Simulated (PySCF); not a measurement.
```yaml
atoms:
  - { symbol: C, position_ang: [-2.2346, -1.1057, 1.1391] }
  - { symbol: C, position_ang: [-1.8467, 0.1156, 0.3123] }
  - { symbol: Si, position_ang: [-0.1730, -0.0853, -0.5723] }
  - { symbol: C, position_ang: [1.2570, -0.2388, 0.6777] }
  - { symbol: C, position_ang: [2.6328, -0.3365, 0.0238] }
  - { symbol: C, position_ang: [0.1193, 1.4616, -1.6700] }
  - { symbol: Cl, position_ang: [0.2261, 2.9086, -0.6313] }
  - { symbol: H, position_ang: [-1.4933, -1.2987, 1.9104] }
  - { symbol: H, position_ang: [-2.3030, -1.9877, 0.5072] }
  - { symbol: H, position_ang: [-3.1980, -0.9563, 1.6233] }
  - { symbol: H, position_ang: [-2.6288, 0.3064, -0.4244] }
  - { symbol: H, position_ang: [-1.8183, 0.9896, 0.9654] }
  - { symbol: H, position_ang: [-0.1914, -1.2363, -1.4946] }
  - { symbol: H, position_ang: [1.0988, -1.1214, 1.2993] }
  - { symbol: H, position_ang: [1.2498, 0.6204, 1.3516] }
  - { symbol: H, position_ang: [3.4091, -0.4591, 0.7771] }
  - { symbol: H, position_ang: [2.8512, 0.5654, -0.5420] }
  - { symbol: H, position_ang: [2.6779, -1.1847, -0.6554] }
  - { symbol: H, position_ang: [1.0501, 1.4103, -2.2279] }
  - { symbol: H, position_ang: [-0.6901, 1.6433, -2.3721] }
```

Geometry: GFN2-xTB.

Theory: PBE0/pcSseg-1, SCF density, gas phase, non-relativistic in PySCF 2.14.0.

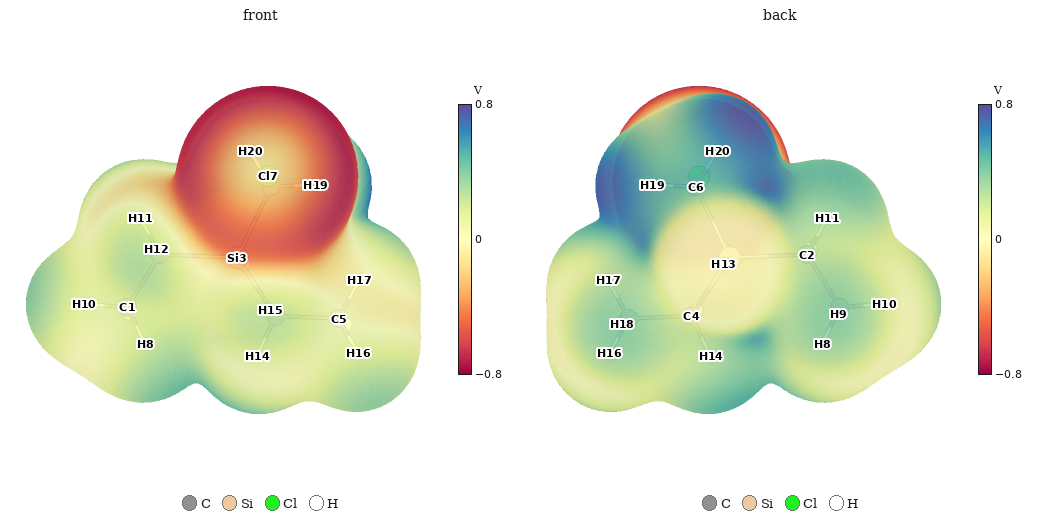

C₅H₁₃ClSi (SMILES CC[SiH](CC)CCl). The electrostatic potential painted on the density surface at 0.001 e/bohr³, seen from the front and from behind; red is negative and blue positive.

> Describe the electrostatic potential map.

The most negative region (about −0.7 V) lies over Cl7, the most positive (about +0.7 V) over H19 and H20.

Cost: the PBE0/pcSseg-1 NMR shielding run behind this (20 atoms in its input) took 41 s of wall time on one thread of Arm Neoverse V1, with a peak memory of 0.88 GiB. The host was shared, so the time is rough.
